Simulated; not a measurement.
# A ladder of methods for BNH2Cl (SMILES N[B]Cl)

The species is BNH2Cl (5 atoms), meant as a doublet with charge 0. SMILES: `N[B]Cl`. The shape is that of a PBE0-D4/def2-TZVP optimisation. This is one conformer, not always the lowest.

```xyz
5

N    -0.3340    0.4121   -0.2567
B    -0.0984   -0.5446    0.7044
Cl    1.3432   -1.5262    0.7846
H    -1.1767    0.9599   -0.2731
H     0.3158    0.6251   -1.0006
```

Quantity: the energy change with the N1–H5 bond stretched from 1.010 to 1.516 Å, in eV. The values are calculated.

```csv
level,kind,program,value (eV),less FCI/STO-3G,CPU time (all runs)
UHF/STO-3G,Hartree–Fock,unnamed code,3.00,+0.89,0.32 s
U-r2SCAN/STO-3G,meta-GGA,unnamed code,2.18,+0.07,10 s
U-wB97M-V/STO-3G,range-separated hybrid,unnamed code,2.40,+0.29,48 s
RPA@PBE/STO-3G,RPA,unnamed code,2.05,-0.06,4.3 s
UMP2/STO-3G,perturbation theory,unnamed code,2.73,+0.62,0.32 s
UBCCD(T)/STO-3G,coupled cluster or CI,unnamed code,2.13,+0.02,0.87 s
UCCSDT(Q)/STO-3G,coupled cluster or CI,unnamed code,2.11,0.00,3.8 s
FCI/STO-3G,exact in the basis,unnamed code,2.11,0.00,2.3 min
```

FCI/STO-3G is exact within its basis and frozen core, so for wave-function methods in that basis the difference is their error; functionals converge differently with the basis, so for them it is only a difference. The first shape isn't each level's own minimum. The values span 2.05 to 3.00 eV. Spin contamination of the reference (⟨S²⟩ at least 0.1 too high) touches UHF/STO-3G, UMP2/STO-3G, UBCCD(T)/STO-3G, UCCSDT(Q)/STO-3G. All rows use very small basis sets, so none should be taken for the real molecule's value. CPU times are rough (shared hosts).

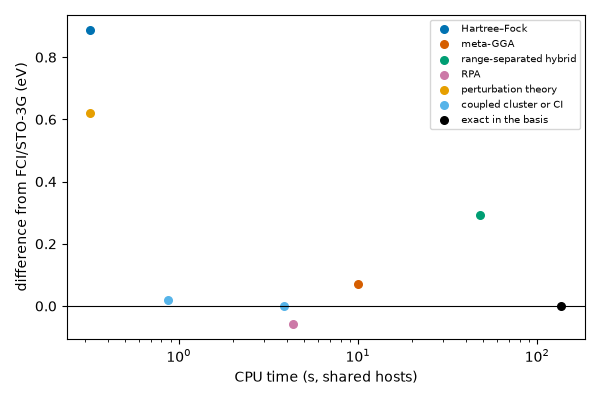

Difference from FCI/STO-3G against processor time, one point a level.

Hardware used for the timed run behind this: one thread of Arm Neoverse V1. The machine was shared, and the program was a development build.
